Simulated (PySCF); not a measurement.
# Run report: CH3F7P2Pd, geometry relaxation (part 1 of 2)

- system: CH3F7P2Pd (trans-PdMe(PF3)2F)
- method: PBE0-D3(BJ)/def2-SVP geometry optimisation, gas phase (PySCF 2.14.0)

Figures and captions count atoms from 1; PySCF's output counts them from 0.

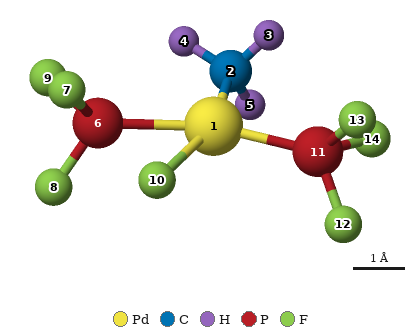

Figure 1. The input geometry (ball-and-stick view, seen at a tilt; atoms are numbered from 1 in the order of the input). Sticks mark near contacts.

Results in brief

```tsv
quantity	value
outcome	converged
total energy	−1547.865629 hartree
dipole moment	3.90 D
point group	C1
hardware	1 CPU thread, shared host
wall time	10 min
peak memory	1.1 GiB
```

Input file
```
{"job": {"xc": "PBE0", "basis": "def2-SVP", "d3": "d3bj", "grid": 1, "maxiter": 30, "shake": 0.03, "kind": "geom"}, "charge": 0, "multiplicity": 1}
Pd    -0.242480    -0.065510     0.068270
C      1.676070    -0.229200    -0.357730
H      2.085880    -0.925900     0.325660
H      2.295290     0.756950    -0.287280
H      1.790200    -0.625310    -1.399720
P     -0.584510     2.188460     0.234840
F     -1.035860     2.794470     1.590710
F     -1.464940     2.951890    -0.768300
F      0.606540     3.284340     0.137780
F     -2.234560     0.868460     0.512840
P     -0.629520    -2.163810     0.016670
F     -1.814920    -2.799970    -0.736410
F     -0.884740    -2.936150     1.302320
F      0.418110    -3.142560    -0.596430
```

The first line tells a small driver script what to run in PySCF; the rest is the geometry in Å.

Launch command:
```bash
OMP_NUM_THREADS=1 python <driver script> task.json out
```

Output
```
step   0  E = -1547.83095415  max force = 0.053508
step   1  E = -1547.84439376  max force = 0.037529
step   2  E = -1547.84819159  max force = 0.039632
step   3  E = -1547.86246941  max force = 0.007679
step   4  E = -1547.86301417  max force = 0.005254
step   5  E = -1547.86397498  max force = 0.003850
step   6  E = -1547.86451962  max force = 0.006612
step   7  E = -1547.86438420  max force = 0.012829
step   8  E = -1547.86512344  max force = 0.004344
step   9  E = -1547.86526087  max force = 0.002086
step  10  E = -1547.86532866  max force = 0.000991
step  11  E = -1547.86534712  max force = 0.001021
step  12  E = -1547.86536251  max force = 0.002272
step  13  E = -1547.86541660  max force = 0.002290
step  14  E = -1547.86551446  max force = 0.001286
step  15  E = -1547.86555786  max force = 0.001172
step  16  E = -1547.86557976  max force = 0.000984
step  17  E = -1547.86561217  max force = 0.000804
step  18  E = -1547.86561894  max force = 0.000829
step  19  E = -1547.86561953  max force = 0.000672
step  20  E = -1547.86562497  max force = 0.000618
step  21  E = -1547.86562944  max force = 0.000370
optimisation converged
```

Trajectory as extended XYZ (Å, eV, eV/Å), 22 frames, from step=0 to step=21
```
14
Properties=species:S:1:pos:R:3:forces:R:3 step=0 energy=-42118.62559
Pd   -0.2425   -0.0655    0.0683   -1.9402   2.2099   0.3338
C     1.6761   -0.2292   -0.3577    1.2795   1.6970  -1.5870
H     2.0859   -0.9259    0.3257    0.7812  -1.0711   0.9759
H     2.2953    0.7570   -0.2873   -1.3948  -1.3620  -0.0038
H     1.7902   -0.6253   -1.3997   -0.1166   0.1830   0.5579
P    -0.5845    2.1885    0.2348    0.7111   0.2637   0.7327
F    -1.0359    2.7945    1.5907   -0.6428  -0.1294   1.1700
F    -1.4649    2.9519   -0.7683   -1.1745   0.2610  -1.2400
F     0.6065    3.2843    0.1378    0.3852  -0.8072  -0.3770
F    -2.2346    0.8685    0.5128    1.7841   0.1548  -0.4231
P    -0.6295   -2.1638    0.0167    0.9358  -0.7213  -1.2832
F    -1.8149   -2.8000   -0.7364   -1.7450   0.3131  -1.1904
F    -0.8847   -2.9362    1.3023   -0.1891  -0.7145   2.7515
F     0.4181   -3.1426   -0.5964    1.3262  -0.2772  -0.4173
14
Properties=species:S:1:pos:R:3:forces:R:3 step=1 energy=-42118.99130
Pd   -0.2103   -0.0206    0.0653   -1.4219   1.4717   0.1973
C     1.6961   -0.3141   -0.3664    1.3119   1.4495  -1.2146
H     2.0728   -1.0323    0.3302    0.5457  -0.7899   0.7131
H     2.3595    0.6276   -0.3103   -1.2631  -1.0476   0.0269
H     1.7798   -0.7286   -1.3998   -0.1080   0.1581   0.4477
P    -0.6470    2.2134    0.2497    0.1860   0.1337   0.7261
F    -1.1275    2.7820    1.6193   -0.1263   0.2892   1.1212
F    -1.5666    2.9413   -0.7584   -0.6759   0.5114  -1.1916
F     0.5141    3.3390    0.1544    0.2370  -0.5466  -0.3181
F    -2.1347    1.0214    0.5033    1.1347  -0.3435  -0.4003
P    -0.5913   -2.1296    0.0091    0.6446  -0.9164  -0.9904
F    -1.7918   -2.7448   -0.7580   -1.2286   0.2976  -0.8137
F    -0.8438   -2.8988    1.3146   -0.1185  -0.5010   1.9298
F     0.4714   -3.0998   -0.6096    0.8824  -0.1662  -0.2334
14
Properties=species:S:1:pos:R:3:forces:R:3 step=2 energy=-42119.09464
Pd   -0.2960   -0.0483    0.0779    0.3594   0.3824  -0.0825
C     1.6662   -0.2507   -0.3511   -0.3048  -2.0379   0.8273
H     2.1592   -0.9771    0.3613   -0.3965   0.6059  -0.5885
H     2.1204    0.6992   -0.2648    0.5444   1.5272   0.2012
H     1.7717   -0.6211   -1.3699   -0.0067  -0.1814  -0.3707
P    -0.6970    2.2452    0.2907    1.0340  -1.0250  -0.3425
F    -1.0009    2.9133    1.7137   -0.4845  -0.4304  -1.0312
F    -1.5353    3.0351   -0.8195    0.0278  -0.4075   1.0376
F     0.6412    3.1095    0.0500   -0.0839   0.4133   0.0442
F    -2.0896    0.9573    0.4625   -0.9002   1.1533   0.3537
P    -0.6029   -2.2530   -0.0135    0.2133   0.0397   0.1805
F    -1.8850   -2.7189   -0.8541    0.9454  -0.2299   0.6995
F    -0.8330   -2.9822    1.4041    0.0623   0.1281  -1.3513
F     0.5617   -3.1522   -0.6441   -1.0100   0.0623   0.4226
14
Properties=species:S:1:pos:R:3:forces:R:3 step=3 energy=-42119.48316
Pd   -0.2653   -0.0313    0.0723   -0.2941   0.1315   0.0087
C     1.6857   -0.2732   -0.3521    0.2335  -0.0048   0.1813
H     2.1582   -0.9862    0.3501   -0.1145   0.1493  -0.1108
H     2.1628    0.7144   -0.2636   -0.0884  -0.0546   0.0008
H     1.7836   -0.6516   -1.3803   -0.0465  -0.0051  -0.0286
P    -0.6616    2.2132    0.2799   -0.0817  -0.1363  -0.0149
F    -1.0462    2.8511    1.6795    0.0275  -0.0822  -0.2116
F    -1.5632    2.9809   -0.7699    0.1549   0.1127   0.0175
F     0.6051    3.1899    0.0625   -0.0385  -0.0311   0.0215
F    -2.0979    1.0792    0.4712    0.0862   0.0705   0.1792
P    -0.5941   -2.2267   -0.0141    0.1481  -0.3949  -0.0039
F    -1.8554   -2.7391   -0.8201    0.2255   0.0470   0.1472
F    -0.8425   -2.9830    1.3557    0.0221   0.0953  -0.2731
F     0.5113   -3.1814   -0.6279   -0.2343   0.1026   0.0866
14
Properties=species:S:1:pos:R:3:forces:R:3 step=4 energy=-42119.49799
Pd   -0.2896   -0.0361    0.0812   -0.2036  -0.0259   0.0048
C     1.6602   -0.2500   -0.3527    0.1027   0.1072  -0.0469
H     2.1398   -0.9590    0.3375   -0.0044  -0.0039   0.0190
H     2.1142    0.7459   -0.2529   -0.0237  -0.0460  -0.0165
H     1.7515   -0.6133   -1.3883   -0.0015   0.0097   0.0244
P    -0.6495    2.1984    0.2656   -0.0898  -0.0714   0.1938
F    -1.0711    2.8414    1.6460    0.1976   0.2121   0.0267
F    -1.4836    3.0020   -0.8093   -0.1274  -0.1461   0.0355
F     0.6457    3.1448    0.0935    0.0560  -0.0549   0.0488
F    -2.1006    1.0895    0.5281   -0.0046   0.1317  -0.2702
P    -0.5862   -2.2413   -0.0109    0.0896  -0.2144   0.0041
F    -1.8383   -2.7696   -0.8095   -0.0082   0.0402  -0.0262
F    -0.8266   -3.0092    1.3467    0.0215   0.0180   0.0022
F     0.5146   -3.1875   -0.6316   -0.0044   0.0440   0.0005
14
Properties=species:S:1:pos:R:3:forces:R:3 step=5 energy=-42119.52413
Pd   -0.3151   -0.0381    0.0835   -0.0409  -0.1980  -0.0202
C     1.6401   -0.2374   -0.3422   -0.0077   0.1138  -0.0783
H     2.1212   -0.9360    0.3536    0.0424  -0.0536   0.0604
H     2.0761    0.7634   -0.2448    0.0478   0.0260  -0.0168
H     1.7350   -0.6035   -1.3764    0.0095   0.0066   0.0249
P    -0.6465    2.1877    0.2730   -0.0779  -0.0099   0.0456
F    -1.0159    2.8623    1.6516    0.0141   0.0551   0.0790
F    -1.4867    2.9975   -0.7918    0.0038   0.0101  -0.0371
F     0.6690    3.0995    0.0747    0.0802  -0.0080  -0.0331
F    -2.1115    1.1231    0.5087   -0.1056   0.1227  -0.0015
P    -0.5796   -2.2544   -0.0169    0.0223  -0.0473   0.0116
F    -1.8231   -2.7910   -0.8197   -0.0975  -0.0034  -0.0765
F    -0.8109   -3.0336    1.3338    0.0214  -0.0168   0.0712
F     0.5284   -3.1834   -0.6439    0.0881   0.0027  -0.0293
14
Properties=species:S:1:pos:R:3:forces:R:3 step=6 energy=-42119.53895
Pd   -0.3577   -0.0525    0.0898    0.0586  -0.2257  -0.0079
C     1.6123   -0.1995   -0.3310   -0.0872   0.0359   0.0267
H     2.1095   -0.8866    0.3684   -0.0051  -0.0073   0.0132
H     2.0191    0.8122   -0.2328    0.0641   0.0457  -0.0106
H     1.7179   -0.5619   -1.3638    0.0022  -0.0158  -0.0167
P    -0.6381    2.1676    0.2839   -0.3400  -0.0524  -0.0341
F    -0.9662    2.8727    1.6586    0.0005  -0.0152   0.0005
F    -1.4567    2.9967   -0.7851    0.1286   0.0706  -0.0006
F     0.7176    3.0146    0.0607    0.0091   0.0337  -0.0117
F    -2.1526    1.1629    0.5126    0.1552   0.1259   0.0701
P    -0.5789   -2.2842   -0.0281   -0.0171   0.1081   0.0318
F    -1.8146   -2.8295   -0.8409   -0.0150  -0.0597  -0.0010
F    -0.7836   -3.0810    1.3189    0.0071  -0.0192  -0.0415
F     0.5526   -3.1754   -0.6680    0.0389  -0.0245  -0.0182
14
Properties=species:S:1:pos:R:3:forces:R:3 step=7 energy=-42119.53526
Pd   -0.4083   -0.0683    0.0980    0.3863  -0.4199  -0.0424
C     1.5746   -0.1682   -0.3188   -0.0954   0.0964   0.0933
H     2.0797   -0.8465    0.3859   -0.0465   0.0165  -0.0176
H     1.9648    0.8515   -0.2226    0.0182  -0.0149  -0.0076
H     1.6866   -0.5310   -1.3498   -0.0103  -0.0354  -0.0397
P    -0.6662    2.1446    0.3076    0.1900   0.2103  -0.2056
F    -0.9357    2.8900    1.6748    0.0408   0.0256   0.0673
F    -1.4241    3.0126   -0.7769    0.1309   0.1575  -0.0690
F     0.7341    2.9147    0.0676    0.0934   0.1467   0.0122
F    -2.1535    1.2716    0.5327   -0.6597  -0.2146   0.2358
P    -0.5642   -2.3196   -0.0510   -0.0824   0.2182   0.0392
F    -1.7839   -2.8919   -0.8731    0.0210  -0.1045   0.0349
F    -0.7225   -3.1519    1.2817   -0.0168  -0.0343  -0.0676
F     0.5991   -3.1516   -0.7129    0.0304  -0.0476  -0.0333
14
Properties=species:S:1:pos:R:3:forces:R:3 step=8 energy=-42119.55538
Pd   -0.4122   -0.0670    0.0961    0.1770  -0.2234  -0.0136
C     1.5637   -0.1717   -0.3207   -0.0310   0.0611   0.0264
H     2.0614   -0.8537    0.3848   -0.0094   0.0126  -0.0119
H     1.9656    0.8443   -0.2258   -0.0077  -0.0203  -0.0042
H     1.6738   -0.5383   -1.3519    0.0020  -0.0159  -0.0034
P    -0.6599    2.1558    0.3050   -0.0766  -0.0419  -0.0580
F    -0.9388    2.8912    1.6751   -0.0431  -0.0186   0.0395
F    -1.4084    3.0326   -0.7775    0.0064   0.0136   0.0223
F     0.7427    2.9306    0.0858    0.0624   0.0664  -0.0137
F    -2.1817    1.2438    0.5410   -0.0270   0.1168   0.0355
P    -0.5580   -2.3151   -0.0544   -0.0876   0.1298   0.0090
F    -1.7716   -2.9064   -0.8717    0.0140  -0.0527   0.0118
F    -0.7078   -3.1518    1.2755   -0.0013  -0.0182  -0.0180
F     0.6118   -3.1381   -0.7181    0.0219  -0.0094  -0.0219
14
Properties=species:S:1:pos:R:3:forces:R:3 step=9 energy=-42119.55912
Pd   -0.4136   -0.0747    0.0943    0.0641  -0.1073   0.0034
C     1.5600   -0.1630   -0.3216   -0.0097  -0.0303   0.0034
H     2.0595   -0.8424    0.3850   -0.0092   0.0084  -0.0075
H     1.9566    0.8528   -0.2271    0.0084   0.0453   0.0015
H     1.6731   -0.5312   -1.3521   -0.0022  -0.0120   0.0000
P    -0.6609    2.1529    0.3126   -0.0912  -0.0129  -0.0056
F    -0.9379    2.8797    1.6886    0.0082  -0.0018   0.0392
F    -1.4043    3.0405   -0.7646    0.0222   0.0149  -0.0021
F     0.7451    2.9289    0.1005    0.0130   0.0138  -0.0090
F    -2.1853    1.2586    0.5480    0.0114   0.0376  -0.0013
P    -0.5597   -2.3216   -0.0649   -0.0403   0.0531  -0.0145
F    -1.7696   -2.9245   -0.8800    0.0190  -0.0152   0.0165
F    -0.6977   -3.1672    1.2607   -0.0019  -0.0003  -0.0098
F     0.6153   -3.1327   -0.7361    0.0082   0.0066  -0.0144
14
Properties=species:S:1:pos:R:3:forces:R:3 step=10 energy=-42119.56096
Pd   -0.4321   -0.0878    0.0941   -0.0284   0.0116   0.0130
C     1.5400   -0.1467   -0.3212    0.0510  -0.0079  -0.0147
H     2.0416   -0.8198    0.3897    0.0030   0.0054   0.0013
H     1.9273    0.8745   -0.2294   -0.0196  -0.0123  -0.0035
H     1.6570   -0.5206   -1.3494   -0.0023  -0.0012   0.0074
P    -0.6708    2.1449    0.3379    0.0224   0.0015   0.0085
F    -0.9233    2.8611    1.7259    0.0148  -0.0080   0.0127
F    -1.3869    3.0640   -0.7317   -0.0153   0.0040  -0.0030
F     0.7523    2.8986    0.1319   -0.0147  -0.0091   0.0102
F    -2.2012    1.2931    0.5631   -0.0130  -0.0113  -0.0082
P    -0.5532   -2.3342   -0.0941   -0.0001  -0.0148  -0.0361
F    -1.7511   -2.9638   -0.9075    0.0171   0.0137   0.0095
F    -0.6582   -3.2032    1.2193    0.0004   0.0110   0.0078
F     0.6392   -3.1038   -0.7854   -0.0153   0.0174  -0.0047
14
Properties=species:S:1:pos:R:3:forces:R:3 step=11 energy=-42119.56147
Pd   -0.4348   -0.0907    0.0929   -0.0525   0.0473   0.0059
C     1.5383   -0.1445   -0.3243    0.0288  -0.0168  -0.0106
H     2.0411   -0.8151    0.3878    0.0029   0.0046   0.0055
H     1.9213    0.8777   -0.2338   -0.0109   0.0060  -0.0029
H     1.6555   -0.5205   -1.3516   -0.0027   0.0016   0.0042
P    -0.6757    2.1419    0.3541    0.0385   0.0132   0.0131
F    -0.9205    2.8428    1.7517    0.0010  -0.0138   0.0026
F    -1.3903    3.0745   -0.7054   -0.0082   0.0044  -0.0004
F     0.7485    2.8965    0.1535   -0.0161  -0.0202   0.0051
F    -2.2078    1.2961    0.5699    0.0112  -0.0326   0.0004
P    -0.5502   -2.3338   -0.1117    0.0147  -0.0250  -0.0289
F    -1.7461   -2.9686   -0.9232    0.0055   0.0155   0.0021
F    -0.6436   -3.2109    1.1973    0.0053   0.0078   0.0044
F     0.6449   -3.0893   -0.8140   -0.0174   0.0080  -0.0005
```

Hardware used: one thread of Arm Neoverse V1. The machine was shared with other jobs.
